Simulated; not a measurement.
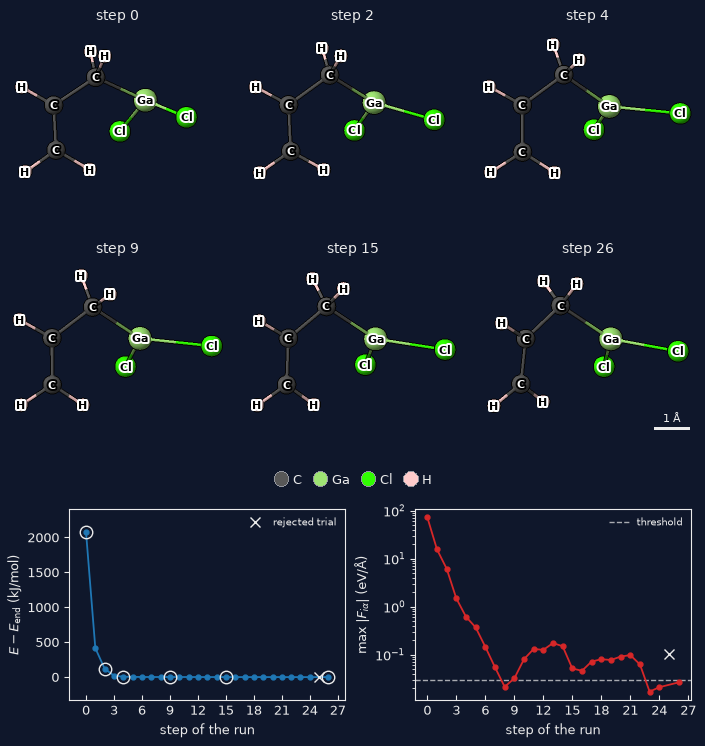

Frames of a relaxation of C3H5Cl2Ga (coarse preliminary run), marked on the history of the run. A ball-and-stick model, seen at a tilt.

The start comes from a force field.

Theory: RKS PBE-D4/def2-SVP.

The input:
```yaml
crystal:
  periodic: [false, false, false]
  atoms:
    - {symbol: C, position_ang: [-0.595500, -0.420800, -1.414100]}
    - {symbol: C, position_ang: [-0.370900, -1.084400, -0.330200]}
    - {symbol: C, position_ang: [0.541100, -0.548600, 0.686200]}
    - {symbol: Ga, position_ang: [0.746000, 1.339700, 0.931100]}
    - {symbol: Cl, position_ang: [1.776500, 2.105600, 0.524400]}
    - {symbol: Cl, position_ang: [-1.291600, 2.472500, 1.038900]}
    - {symbol: H, position_ang: [-1.293200, -0.775200, -2.169800]}
    - {symbol: H, position_ang: [-0.163500, 0.620200, -1.593100]}
    - {symbol: H, position_ang: [-0.805100, -2.046800, -0.150800]}
    - {symbol: H, position_ang: [1.466200, -1.208200, 0.791100]}
    - {symbol: H, position_ang: [0.055500, -0.511000, 1.706900]}
basis:
  gaussian: {orbitals: def2-SVP}
hamiltonian: {xc: pbe, dispersion: d4}
relax: {f_tol: 0.03, max_steps: 200}
```

Command:
```bash
dft run in.yaml --threads 4 --pin off --events-out ev --progress --plain --max-ram 11315MiB
```

### Describe the path.

After 25 accepted moves (26 points after the start) the energy has fallen by 2080.6 kJ/mol. Largest force component: 73 eV/Å at the start, 0.027 eV/Å at the end. The line search rejected the trial step at point 25 of the run, counted from 0. The forces were under the threshold at step 8 (counted from 0), but the run went on from there. The largest move after the best rigid fit is that of H8, 0.80 Å. By element the largest moves are H 0.80 Å, Cl 0.75 Å, C 0.29 Å, Ga 0.22 Å. Near-neighbour distances that change, for instance: Ga4–Cl5 1.347 → 2.164 Å, Ga4–Cl6 2.334 → 2.165 Å, C3–Ga4 1.915 → 1.974 Å, C1–C2 1.291 → 1.345 Å. Bond angles that change, for instance: Ga4–C3–H11 84.1° → 108.6°, Ga4–C3–H10 118.1° → 107.4°, C3–Ga4–Cl6 113.0° → 123.7°. Among other motions, groups turn about C2–C3 by about 25°. The run took 45 s on 4 threads of Arm Neoverse V2, with other jobs on the host. From step 0 to 2: Cl5 moves most (0.38 Å), energy −1960.8 kJ/mol. From step 2 to 4: Cl5 moves most (0.37 Å), energy −114.1 kJ/mol. From step 4 to 9: H8 moves most (0.17 Å), energy −4.58 kJ/mol. From step 9 to 15: H9 moves most (0.37 Å), energy −0.71 kJ/mol. From step 15 to 26: H9 moves most (0.37 Å), energy −0.38 kJ/mol.

| step | E − E(0), kJ/mol | largest force component, eV/Å | note |
| --- | --- | --- | --- |
| 0 | 0.00 | 72.8094 |  |
| 1 | -1665.56 | 15.6365 |  |
| 2 | -1960.82 | 6.2030 |  |
| 3 | -2060.77 | 1.4925 |  |
| 4 | -2074.89 | 0.6199 |  |
| 5 | -2077.50 | 0.3721 |  |
| 6 | -2079.09 | 0.1464 |  |
| 7 | -2079.33 | 0.0551 |  |
| 8 | -2079.40 | 0.0216 |  |
| 9 | -2079.47 | 0.0323 |  |
| 10 | -2079.60 | 0.0808 |  |
| 11 | -2079.68 | 0.1323 |  |
| 12 | -2079.80 | 0.1265 |  |
| 13 | -2079.94 | 0.1755 |  |
| 14 | -2080.00 | 0.1509 |  |
| 15 | -2080.17 | 0.0519 |  |
| 16 | -2080.27 | 0.0465 |  |
| 17 | -2080.34 | 0.0724 |  |
| 18 | -2080.39 | 0.0809 |  |
| 19 | -2080.43 | 0.0780 |  |
| 20 | -2080.46 | 0.0918 |  |
| 21 | -2080.48 | 0.0987 |  |
| 22 | -2080.50 | 0.0631 |  |
| 23 | -2080.53 | 0.0171 |  |
| 24 | -2080.54 | 0.0211 |  |
| 25 | -2080.54 | 0.1020 | rejected |
| 26 | -2080.56 | 0.0266 |  |
